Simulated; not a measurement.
# Geometry relaxation of CH$_{6}$ClSi$_{2}$ (charge +1)

System: CH$_{6}$ClSi$_{2}$, charge +1.
Method: PBE0/def2-SVP, RKS.

The geometry comes from this level: PBE0-D4/def2-TZVP. Figures and captions count atoms from 1; the log counts them from 0 in places.

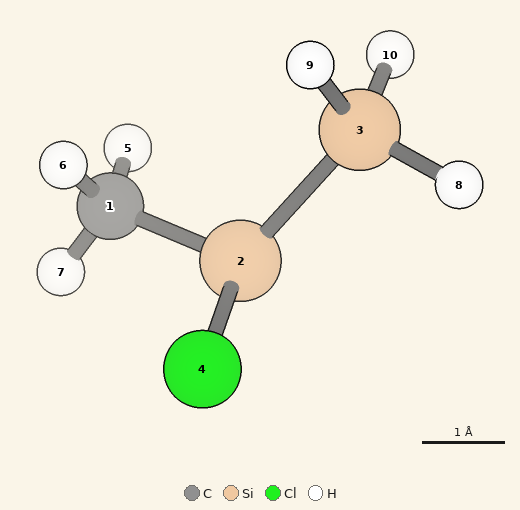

Figure 1. The starting structure (ball-and-stick view, seen at a tilt; atoms are numbered from 1 in the order of the input).

Input
```yaml
crystal:
  periodic: [false, false, false]
  atoms:
    - {symbol: C, position_ang: [-0.817600, 1.375900, -0.759000]}
    - {symbol: Si, position_ang: [-0.393400, -0.447400, -0.745400]}
    - {symbol: Si, position_ang: [1.253500, -1.073900, 0.791400]}
    - {symbol: Cl, position_ang: [-2.123100, -1.512600, -0.330000]}
    - {symbol: H, position_ang: [0.078700, 1.966200, -0.965000]}
    - {symbol: H, position_ang: [-1.223500, 1.680800, 0.209700]}
    - {symbol: H, position_ang: [-1.561600, 1.592100, -1.528300]}
    - {symbol: H, position_ang: [1.490500, -2.535600, 0.676400]}
    - {symbol: H, position_ang: [0.871400, -0.750900, 2.195100]}
    - {symbol: H, position_ang: [2.508200, -0.345800, 0.457800]}
basis:
  gaussian: {orbitals: def2-SVP}
hamiltonian: {xc: {name: PBE0}}
total_charge: 1
relax: {}
```

Run on 1 thread of AMD EPYC (Zen 5), 32 GiB of memory available, shared host.

Run as:
```bash
dft run job.yaml --threads 1 --pin off --max-ram 3480MiB --events-out events.jsonl --progress --plain --runs-dir runs
```

The program's output
```
The last accepted step is kept in runs//last_step.txt (removed where the run ends without a failure and the disk answers)
Functional definition: PBE0
  name "PBE0"
  parameter a = 0.25
  parameter kappa = 0.804
  parameter beta = 0.06672455060314922
  exchange = (1 - a)*pbe_x(kappa = kappa, mu = beta*pi^2/3) + a*exact_x
  correlation = pbe_c(beta = beta)
1013 factors; integrals over basis functions are off by at most 3.8e-4 eV
mean field evaluation 1: about -29376.0273 eV, gradient 5.4e1 eV
mean field evaluation 2: about -29369.6387 eV, gradient 6.6e1 eV
mean field evaluation 4: about -29383.3419 eV, gradient 2.1e0 eV
mean field evaluation 8: about -29383.3613 eV, gradient 4.4e-2 eV
mean field evaluation 16: about -29383.3613 eV, gradient 6.7e-5 eV
mean field -29383.36126298 eV, -1079.8186096569 hartree, gradient 6.7e-5 eV, S^2 0.000000; 0 other end points of the search recorded, 0 dependent functions left out
the calculation of the forces begins
reference -29383.36128978 eV, -1079.8186106417 hartree; 28, 28 occupied and 70, 70 virtual orbitals, 1013 factors
relax step   1: F+E_penalty+E_count = -29383.36126298 eV  Δ(F+E_penalty+E_count) = +0.000e0 eV  max|allowed force component| = 2.301e0 eV/Å  Δτ_max = 0.0000 Å  (26 SCF iters, accepted)
these checks for a lower state are left out or cut short: starts, cluster_reference, orbital_swaps, neighbouring_geometries, increment
1013 factors; integrals over basis functions are off by at most 3.7e-4 eV
mean field -29383.97991021 eV, -1079.8413445232 hartree, gradient 1.1e-5 eV, S^2 0.000000; 0 other end points of the search recorded, 0 dependent functions left out
[... from here on the field's lines of each further geometry are left out, up to the last ...]
relax step   2: F+E_penalty+E_count = -29383.97991021 eV  Δ(F+E_penalty+E_count) = -6.186e-1 eV  max|allowed force component| = 1.066e0 eV/Å  Δτ_max = 0.1948 Å  (30 SCF iters, accepted)
relax step   3: F+E_penalty+E_count = -29384.13850433 eV  Δ(F+E_penalty+E_count) = -1.586e-1 eV  max|allowed force component| = 4.647e-1 eV/Å  Δτ_max = 0.1944 Å  (29 SCF iters, accepted)
relax step   4: F+E_penalty+E_count = -29384.17012417 eV  Δ(F+E_penalty+E_count) = -3.162e-2 eV  max|allowed force component| = 2.462e-1 eV/Å  Δτ_max = 0.0670 Å  (28 SCF iters, accepted)
relax step   5: F+E_penalty+E_count = -29384.20003904 eV  Δ(F+E_penalty+E_count) = -2.991e-2 eV  max|allowed force component| = 3.174e-1 eV/Å  Δτ_max = 0.1721 Å  (27 SCF iters, accepted)
relax step   6: F+E_penalty+E_count = -29384.20296040 eV  Δ(F+E_penalty+E_count) = -2.921e-3 eV  max|allowed force component| = 2.150e-1 eV/Å  Δτ_max = 0.1070 Å  (29 SCF iters, accepted)
relax step   7: F+E_penalty+E_count = -29384.20866297 eV  Δ(F+E_penalty+E_count) = -5.703e-3 eV  max|allowed force component| = 1.645e-2 eV/Å  Δτ_max = 0.0266 Å  (28 SCF iters, accepted)
relax step   8: F+E_penalty+E_count = -29384.20877315 eV  Δ(F+E_penalty+E_count) = -1.102e-4 eV  max|allowed force component| = 1.048e-2 eV/Å  Δτ_max = 0.0068 Å  (22 SCF iters, accepted)
relax step   9: F+E_penalty+E_count = -29384.20902494 eV  Δ(F+E_penalty+E_count) = -2.518e-4 eV  max|allowed force component| = 2.069e-2 eV/Å  Δτ_max = 0.0341 Å  (27 SCF iters, accepted)
relax step  10: F+E_penalty+E_count = -29384.20791934 eV  Δ(F+E_penalty+E_count) = +1.106e-3 eV  max|allowed force component| = 1.413e-1 eV/Å  Δτ_max = 0.1931 Å  (28 SCF iters, rejected (line search))
relax step  11: F+E_penalty+E_count = -29384.20960352 eV  Δ(F+E_penalty+E_count) = -5.786e-4 eV  max|allowed force component| = 3.561e-2 eV/Å  Δτ_max = 0.0951 Å  (27 SCF iters, accepted)
relax step  12: F+E_penalty+E_count = -29384.20971024 eV  Δ(F+E_penalty+E_count) = -1.067e-4 eV  max|allowed force component| = 5.904e-2 eV/Å  Δτ_max = 0.0621 Å  (27 SCF iters, accepted)
relax step  13: F+E_penalty+E_count = -29384.21000439 eV  Δ(F+E_penalty+E_count) = -2.942e-4 eV  max|allowed force component| = 4.738e-2 eV/Å  Δτ_max = 0.0123 Å  (22 SCF iters, accepted)
relax step  14: F+E_penalty+E_count = -29384.20989309 eV  Δ(F+E_penalty+E_count) = +1.113e-4 eV  max|allowed force component| = 6.914e-2 eV/Å  Δτ_max = 0.0289 Å  (28 SCF iters, rejected (line search))
relax step  15: F+E_penalty+E_count = -29384.21034438 eV  Δ(F+E_penalty+E_count) = -3.400e-4 eV  max|allowed force component| = 1.060e-2 eV/Å  Δτ_max = 0.0139 Å  (23 SCF iters, accepted)
relax step  16: F+E_penalty+E_count = -29384.21072446 eV  Δ(F+E_penalty+E_count) = -3.801e-4 eV  max|allowed force component| = 2.924e-2 eV/Å  Δτ_max = 0.0608 Å  (28 SCF iters, accepted)
relax step  17: F+E_penalty+E_count = -29384.21075969 eV  Δ(F+E_penalty+E_count) = -3.523e-5 eV  max|allowed force component| = 8.814e-2 eV/Å  Δτ_max = 0.0896 Å  (27 SCF iters, accepted)
relax step  18: F+E_penalty+E_count = -29384.21113513 eV  Δ(F+E_penalty+E_count) = -3.754e-4 eV  max|allowed force component| = 3.660e-2 eV/Å  Δτ_max = 0.0191 Å  (23 SCF iters, accepted)
relax step  19: F+E_penalty+E_count = -29384.21135960 eV  Δ(F+E_penalty+E_count) = -2.245e-4 eV  max|allowed force component| = 1.058e-2 eV/Å  Δτ_max = 0.0240 Å  (27 SCF iters, accepted)
relax step  20: F+E_penalty+E_count = -29384.21164091 eV  Δ(F+E_penalty+E_count) = -2.813e-4 eV  max|allowed force component| = 2.543e-2 eV/Å  Δτ_max = 0.0739 Å  (27 SCF iters, accepted)
relax step  21: F+E_penalty+E_count = -29384.20953436 eV  Δ(F+E_penalty+E_count) = +2.107e-3 eV  max|allowed force component| = 1.566e-1 eV/Å  Δτ_max = 0.1410 Å  (28 SCF iters, rejected (line search))
relax step  22: F+E_penalty+E_count = -29384.21185339 eV  Δ(F+E_penalty+E_count) = -2.125e-4 eV  max|allowed force component| = 2.295e-2 eV/Å  Δτ_max = 0.0483 Å  (28 SCF iters, accepted)
relax step  23: F+E_penalty+E_count = -29384.21185791 eV  Δ(F+E_penalty+E_count) = -4.528e-6 eV  max|allowed force component| = 3.745e-2 eV/Å  Δτ_max = 0.0592 Å  (28 SCF iters, accepted)
relax step  24: F+E_penalty+E_count = -29384.21201653 eV  Δ(F+E_penalty+E_count) = -1.586e-4 eV  max|allowed force component| = 1.843e-2 eV/Å  Δτ_max = 0.0097 Å  (23 SCF iters, accepted)
relax step  25: F+E_penalty+E_count = -29384.21206149 eV  Δ(F+E_penalty+E_count) = -4.496e-5 eV  max|allowed force component| = 8.942e-3 eV/Å  Δτ_max = 0.0041 Å  (20 SCF iters, accepted)
relax step  26: F+E_penalty+E_count = -29384.21211566 eV  Δ(F+E_penalty+E_count) = -5.416e-5 eV  max|allowed force component| = 9.885e-3 eV/Å  Δτ_max = 0.0155 Å  (23 SCF iters, accepted)
relax step  27: F+E_penalty+E_count = -29384.21217401 eV  Δ(F+E_penalty+E_count) = -5.835e-5 eV  max|allowed force component| = 1.596e-2 eV/Å  Δτ_max = 0.0481 Å  (27 SCF iters, accepted)
relax step  28: F+E_penalty+E_count = -29384.21220461 eV  Δ(F+E_penalty+E_count) = -3.061e-5 eV  max|allowed force component| = 1.218e-2 eV/Å  Δτ_max = 0.0058 Å  (22 SCF iters, accepted)
relax step  29: F+E_penalty+E_count = -29384.21223344 eV  Δ(F+E_penalty+E_count) = -2.882e-5 eV  max|allowed force component| = 6.072e-3 eV/Å  Δτ_max = 0.0112 Å  (22 SCF iters, accepted)
relax step  30: F+E_penalty+E_count = -29384.21225870 eV  Δ(F+E_penalty+E_count) = -2.527e-5 eV  max|allowed force component| = 1.587e-2 eV/Å  Δτ_max = 0.0318 Å  (27 SCF iters, accepted)
the calculation of the forces begins
reference -29384.21230281 eV, -1079.8498847938 hartree; 28, 28 occupied and 70, 70 virtual orbitals, 1013 factors
relax step  31: F+E_penalty+E_count = -29384.21227616 eV  Δ(F+E_penalty+E_count) = -1.746e-5 eV  max|allowed force component| = 7.896e-3 eV/Å  Δτ_max = 0.0110 Å  (22 SCF iters, accepted)
1013 factors; integrals over basis functions are off by at most 3.2e-4 eV
mean field evaluation 224: about -29384.2123 eV, gradient 1.7e-2 eV
```

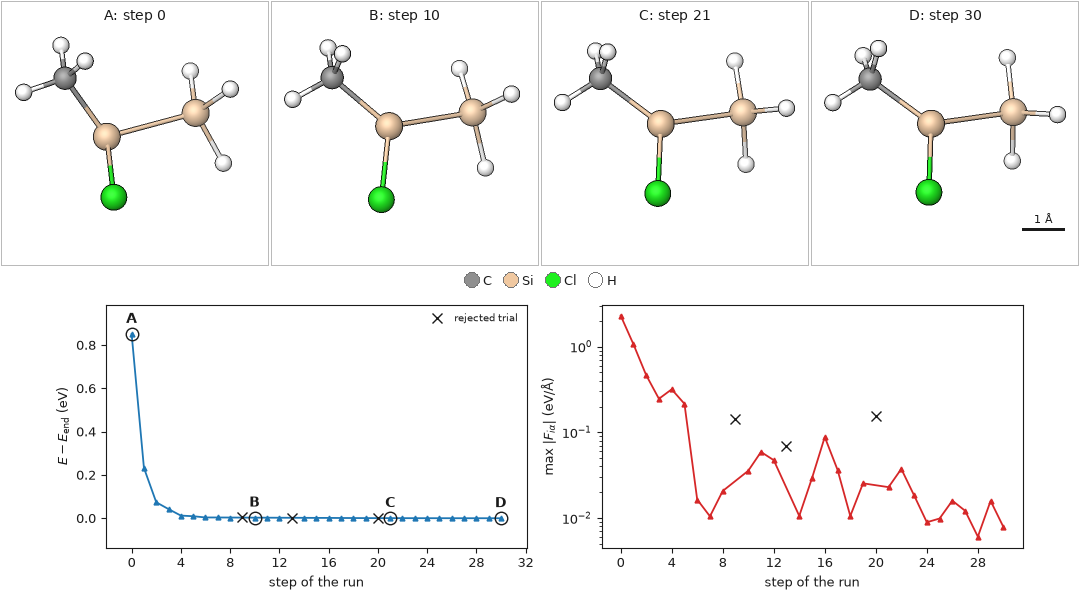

Figure 2. Frames of the relaxation (ball-and-stick view, seen at a tilt) above the curves, on which the letters mark them (the first geometry is step 0 here and step 1 in the log).

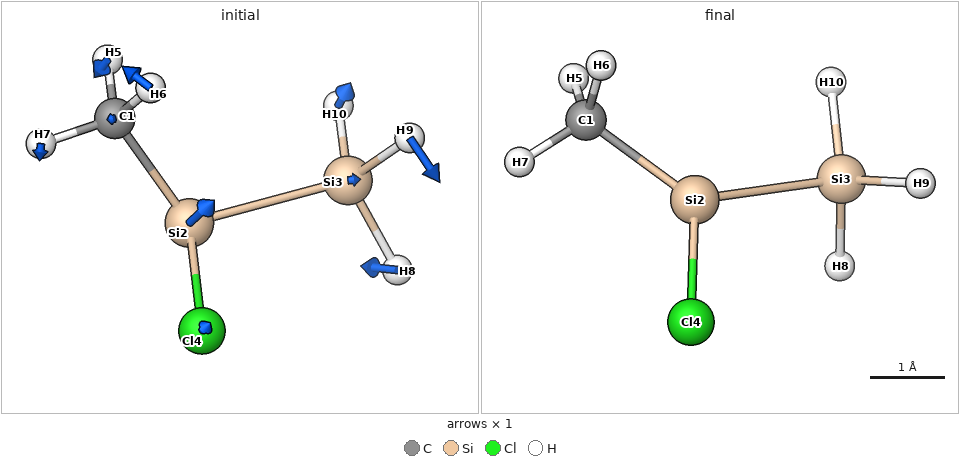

Figure 3. Before (left) and after (right) the relaxation, at one scale (ball-and-stick view, seen at a tilt). The blue arrows give the displacements, at true length. Over 30 geometry steps the energy falls by 0.851 eV. The largest force component goes from 2.3 to 0.0079 eV/Å. The line search rejected the trial steps at points 9, 13, 20 (counted from 0) and went back. H9 moves most after the best rigid fit: 0.75 Å. By element the largest moves are H 0.75 Å, Si 0.68 Å, Cl 0.24 Å, C 0.13 Å. Distances before and after: Si2–Cl4 2.073 → 2.004 Å, C1–Si2 1.872 → 1.830 Å, Si2–Si3 2.338 → 2.370 Å, C1–H6 1.094 → 1.108 Å. Among the angles that change: C1–Si2–Si3 115.2° → 130.1°, Si2–Si3–H9 112.4° → 103.1°, C1–Si2–Cl4 108.2° → 115.0°. (Atoms are counted from 1 in the order of the input.)

```
mean field -29384.21227616 eV, -1079.8498838145 hartree, gradient 9.7e-6 eV, S^2 0.000000; 1 other end points of the search recorded, 0 dependent functions left out
the calculation of the forces begins
reference -29384.21230281 eV, -1079.8498847938 hartree; 28, 28 occupied and 70, 70 virtual orbitals, 1013 factors
Total energy: -29384.21230281 eV, -1079.8498847938 hartree
Atom 0 at    -0.828480     1.395085    -0.892865 Å, force    -0.002046     0.007896     0.000102 eV/Å
Atom 1 at    -0.565186    -0.238159    -0.110441 Å, force     0.000745    -0.005901     0.003433 eV/Å
Atom 2 at     1.366250    -1.141570     0.924136 Å, force    -0.002578    -0.000108    -0.006717 eV/Å
Atom 3 at    -2.172586    -1.434783    -0.082879 Å, force     0.001294    -0.000061    -0.000715 eV/Å
Atom 4 at     0.106474     1.780096    -1.331152 Å, force    -0.003373    -0.002379     0.001094 eV/Å
Atom 5 at    -1.136265     2.099552    -0.094304 Å, force     0.000932    -0.002415    -0.006428 eV/Å
Atom 6 at    -1.631239     1.364469    -1.645979 Å, force     0.002900     0.002046     0.003390 eV/Å
Atom 7 at     1.664514    -2.330053     0.080010 Å, force     0.000022     0.003444     0.003750 eV/Å
Atom 8 at     0.889945    -1.478284     2.291817 Å, force     0.001024    -0.000457     0.000878 eV/Å
Atom 9 at     2.389673    -0.067553     0.864358 Å, force     0.001079    -0.002064     0.001213 eV/Å
Dipole moment:     0.384355     0.446700    -0.058891 e Å
```

Trajectory as extended XYZ (Å, eV, eV/Å), 10 of the 31 frames kept, from step=1 to step=31
```
10
Properties=species:S:1:pos:R:3:forces:R:3 step=1 energy=-29383.36126
C    -0.8176    1.3759   -0.7590    0.5330  -0.6188  -1.3694
Si   -0.3934   -0.4474   -0.7454   -2.0762   0.7622   2.3007
Si    1.2535   -1.0739    0.7914    1.6604  -0.9676   0.0767
Cl   -2.1231   -1.5126   -0.3300    1.0389   0.3213  -0.7544
H     0.0787    1.9662   -0.9650    0.2368   0.2044  -0.0781
H    -1.2235    1.6808    0.2097   -0.1735  -0.3211   0.5023
H    -1.5616    1.5921   -1.5283   -0.3112   0.2408  -0.1890
H     1.4905   -2.5356    0.6764   -0.1509  -0.0478  -0.1219
H     0.8714   -0.7509    2.1951   -0.6306   0.2787  -0.1808
H     2.5082   -0.3458    0.4578   -0.1267   0.1478  -0.1861
10
Properties=species:S:1:pos:R:3:forces:R:3 step=4 energy=-29384.17012
C    -0.8360    1.4116   -0.7896   -0.0109  -0.1632   0.2462
Si   -0.4941   -0.3393   -0.3438   -0.0423   0.1299  -0.0688
Si    1.3866   -1.1601    0.8352   -0.1354   0.0832   0.0576
Cl   -2.0797   -1.5593   -0.4751    0.0439  -0.0100  -0.0404
H     0.0823    1.9699   -1.0274   -0.0086  -0.0044  -0.0006
H    -1.2546    1.8201    0.1601    0.0466   0.0693  -0.1801
H    -1.5971    1.5381   -1.5752    0.0152  -0.0573   0.0141
H     1.4924   -2.6238    0.6238   -0.0303   0.0129  -0.0440
H     0.8382   -0.7779    2.1740    0.1173  -0.0516   0.0300
H     2.5452   -0.3306    0.4209    0.0045  -0.0089  -0.0139
10
Properties=species:S:1:pos:R:3:forces:R:3 step=8 energy=-29384.20877
C    -0.8612    1.4252   -0.7806   -0.0054   0.0077   0.0033
Si   -0.5240   -0.2912   -0.2415   -0.0066  -0.0105   0.0003
Si    1.3672   -1.1497    0.9012    0.0026  -0.0005   0.0031
Cl   -2.0125   -1.5918   -0.5711    0.0024   0.0064   0.0021
H     0.0682    1.9376   -1.0778   -0.0001  -0.0018   0.0004
H    -1.2766    1.9701    0.0908    0.0038  -0.0033  -0.0063
H    -1.6052    1.4638   -1.5912    0.0036  -0.0014   0.0006
H     1.4037   -2.5867    0.5307    0.0003   0.0039  -0.0019
H     1.0122   -0.8935    2.3253    0.0010  -0.0018  -0.0042
H     2.5114   -0.3350    0.4168   -0.0016   0.0013   0.0025
10
Properties=species:S:1:pos:R:3:forces:R:3 step=11 energy=-29384.20960
C    -0.8530    1.4229   -0.8010   -0.0009  -0.0175   0.0066
Si   -0.5346   -0.2815   -0.2126   -0.0311  -0.0184  -0.0071
Si    1.3712   -1.1508    0.8984    0.0137  -0.0228   0.0145
Cl   -2.0621   -1.5579   -0.4568    0.0350   0.0257   0.0091
H     0.0854    1.9302   -1.0746    0.0072   0.0083  -0.0042
H    -1.3058    1.9836    0.0409   -0.0024   0.0030  -0.0058
H    -1.5663    1.4403   -1.6401    0.0000  -0.0003   0.0060
H     1.4506   -2.5633    0.4412   -0.0051   0.0356   0.0091
H     0.9992   -0.9946    2.3340    0.0031  -0.0042  -0.0345
H     2.4985   -0.2800    0.4732   -0.0196  -0.0095   0.0063
10
Properties=species:S:1:pos:R:3:forces:R:3 step=14 energy=-29384.20989 accepted=F
C    -0.8504    1.4216   -0.8186    0.0054   0.0070   0.0274
Si   -0.5385   -0.2666   -0.1835    0.0279   0.0098  -0.0691
Si    1.3758   -1.1525    0.8961    0.0148   0.0062   0.0491
Cl   -2.0817   -1.5293   -0.3738   -0.0145  -0.0182   0.0179
H     0.0886    1.9245   -1.0992   -0.0031  -0.0017   0.0033
H    -1.3133    2.0025    0.0036    0.0009   0.0154  -0.0022
H    -1.5588    1.4160   -1.6619   -0.0011  -0.0093  -0.0025
H     1.4813   -2.5368    0.3700   -0.0078  -0.0076  -0.0134
H     0.9791   -1.0806    2.3299    0.0018  -0.0065   0.0020
H     2.5010   -0.2500    0.5402   -0.0243   0.0047  -0.0124
10
Properties=species:S:1:pos:R:3:forces:R:3 step=18 energy=-29384.21114
C    -0.8427    1.4186   -0.8407   -0.0105   0.0127   0.0091
Si   -0.5401   -0.2547   -0.1620    0.0044   0.0151  -0.0129
Si    1.3772   -1.1540    0.9009    0.0112  -0.0092   0.0326
Cl   -2.1101   -1.4958   -0.2625   -0.0058  -0.0040   0.0027
H     0.0974    1.9136   -1.1316   -0.0048  -0.0106   0.0042
H    -1.3123    2.0235   -0.0391    0.0102  -0.0091  -0.0102
H    -1.5472    1.3893   -1.6875    0.0056  -0.0029   0.0030
H     1.5235   -2.4964    0.2779   -0.0006   0.0211   0.0061
H     0.9570   -1.1955    2.3306    0.0101  -0.0001  -0.0366
H     2.4803   -0.1998    0.6167   -0.0197  -0.0130   0.0019
10
Properties=species:S:1:pos:R:3:forces:R:3 step=21 energy=-29384.20953 accepted=F
C    -0.8308    1.4064   -0.8811    0.0218   0.0370   0.0146
Si   -0.5611   -0.2290   -0.1022   -0.0140  -0.0712  -0.0426
Si    1.3737   -1.1526    0.9119    0.0362  -0.0738   0.0168
Cl   -2.1688   -1.4308   -0.0826    0.0475   0.0544   0.0051
H     0.1165    1.8425   -1.2421   -0.0577  -0.0372   0.0329
H    -1.2447    2.0848   -0.1064    0.0137  -0.0308  -0.0522
H    -1.5666    1.3408   -1.6994    0.0046   0.0175   0.0251
H     1.6363   -2.3867    0.1056   -0.0490   0.1566   0.0917
H     0.9085   -1.4279    2.3050    0.0574   0.0211  -0.1129
H     2.4199   -0.0986    0.7940   -0.0605  -0.0736   0.0215
10
Properties=species:S:1:pos:R:3:forces:R:3 step=24 energy=-29384.21202
C    -0.8330    1.4063   -0.8754    0.0071   0.0057  -0.0061
Si   -0.5556   -0.2386   -0.1211   -0.0027   0.0020   0.0031
Si    1.3731   -1.1492    0.9126    0.0078  -0.0116   0.0034
Cl   -2.1567   -1.4447   -0.1198    0.0065   0.0045  -0.0001
H     0.1116    1.8481   -1.2318   -0.0184  -0.0088   0.0084
H    -1.2434    2.0710   -0.0888    0.0061  -0.0103  -0.0119
H    -1.5734    1.3562   -1.6899    0.0044   0.0065   0.0083
H     1.6098   -2.3969    0.1365   -0.0034   0.0179   0.0112
H     0.9192   -1.3866    2.3102    0.0042   0.0026  -0.0174
H     2.4314   -0.1167    0.7701   -0.0115  -0.0086   0.0011
10
Properties=species:S:1:pos:R:3:forces:R:3 step=28 energy=-29384.21220
C    -0.8296    1.3989   -0.8872   -0.0122   0.0071   0.0077
Si   -0.5614   -0.2381   -0.1134    0.0007   0.0072  -0.0060
Si    1.3695   -1.1447    0.9183    0.0008   0.0007   0.0093
Cl   -2.1675   -1.4362   -0.0901   -0.0020  -0.0019  -0.0003
H     0.1115    1.8097   -1.2867   -0.0050  -0.0012   0.0000
H    -1.1863    2.0863   -0.0939    0.0080  -0.0055  -0.0082
H    -1.6044    1.3599   -1.6692    0.0094  -0.0032   0.0042
H     1.6427   -2.3562    0.0994    0.0007   0.0004   0.0010
H     0.9008   -1.4439    2.2981    0.0046   0.0008  -0.0076
H     2.4078   -0.0870    0.8274   -0.0049  -0.0044   0.0000
10
Properties=species:S:1:pos:R:3:forces:R:3 step=31 energy=-29384.21228
C    -0.8285    1.3951   -0.8929   -0.0020   0.0079   0.0001
Si   -0.5652   -0.2382   -0.1104    0.0007  -0.0059   0.0034
Si    1.3662   -1.1416    0.9241   -0.0026  -0.0001  -0.0067
Cl   -2.1726   -1.4348   -0.0829    0.0013  -0.0001  -0.0007
H     0.1065    1.7801   -1.3312   -0.0034  -0.0024   0.0011
H    -1.1363    2.0996   -0.0943    0.0009  -0.0024  -0.0064
H    -1.6312    1.3645   -1.6460    0.0029   0.0020   0.0034
H     1.6645   -2.3301    0.0800    0.0000   0.0034   0.0037
H     0.8899   -1.4783    2.2918    0.0010  -0.0005   0.0009
H     2.3897   -0.0676    0.8644    0.0011  -0.0021   0.0012
```

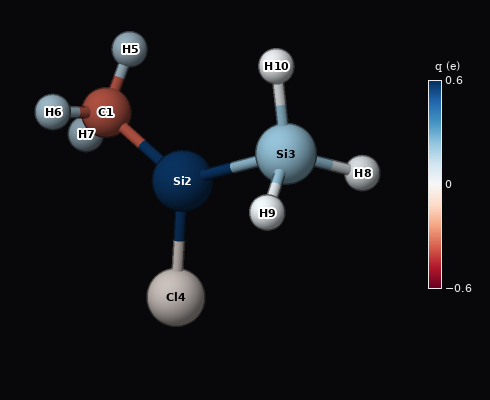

Figure 4. Mulliken charges, as the colour of each atom (ball-and-stick view, seen at a tilt; atoms are numbered from 1 in the order of the input). By element: C −0.35, Si +0.22 to +0.58, Cl −0.04 and H +0.03 to +0.16 e.

Key numbers

| quantity | value |
| --- | --- |
| outcome | converged |
| total energy | −1079.849885 hartree |
| basis functions | 98 |
| largest force | 0.008 eV/Å |
| SCF solution under orbital rotations | stable |
| wall time | 47 s |
| peak memory | 0.22 GiB |
